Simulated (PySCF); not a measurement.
```xyz
12
charge 0, multiplicity 1
Si   -0.8751   -0.0829   -0.4190
N    -0.0395   -1.3172    0.5195
H    -1.5165   -0.6547   -1.6381
H    -1.9442    0.4270    0.4756
C     0.3545    1.2276   -0.8836
H     0.8338   -0.4722    1.6621
F     1.3369    0.0814    2.2646
H    -0.6426   -1.9662    1.0093
H     0.6537   -1.8548    0.0135
H     0.8312    1.6289    0.0133
H     1.1335    0.8227   -1.5348
H    -0.1363    2.0439   -1.4189
```

Describe the molecule in this file.

It has 12 atoms: 1 carbon, 8 hydrogen, 1 fluorine, 1 nitrogen and 1 silicon (CH₈FNSi). Judged by distances it falls into 2 fragments: CH7NSi, HF. This geometry has C1 symmetry. Coordination: 1 Si tetrahedral; 1 N trigonal pyramidal; 1 C tetrahedral.

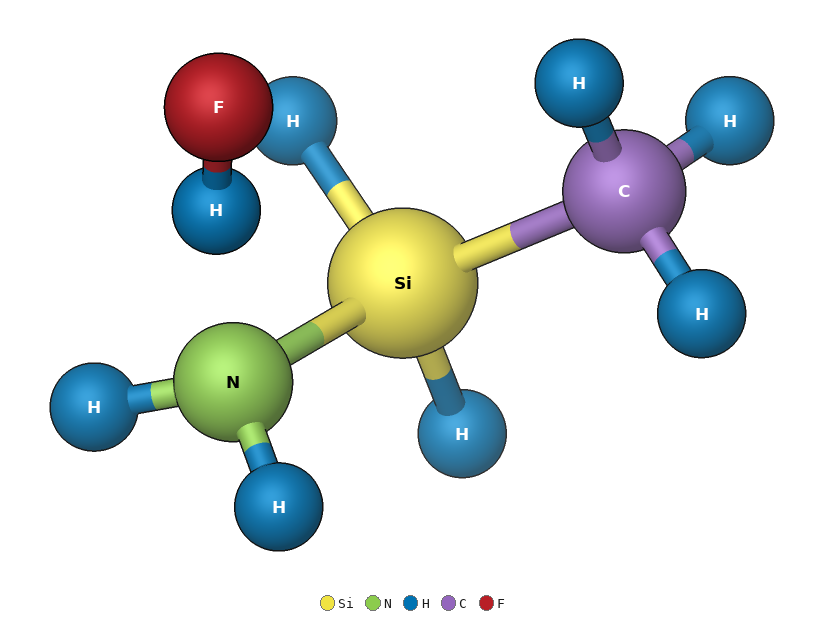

Simulated data, not a measurement (program: PySCF).

The PySCF run behind this (12 atoms in its input) took 21 s on 4 threads of Intel Xeon at 2.5 GHz. The host was shared with other jobs.
